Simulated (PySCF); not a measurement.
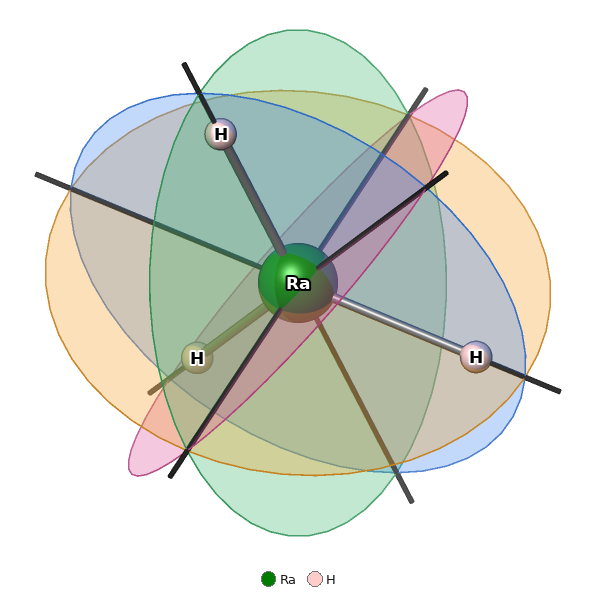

All proper rotation axes (lines) and mirror planes (discs) of the structure are drawn in. Distant atoms are faded towards the background colour. State: charge −1, singlet. Computed geometry: PBE0/x2c-TZVP (spin-free X2C) optimisation.

What is the order of each axis, and which point group results?

Answer. It has 1 C3 axis, 3 C2 axes, 1 S3 axis and 4 mirror planes. Point group D3h. The group has 12 operations. The geometry is achiral, and symmetry forbids a dipole moment.
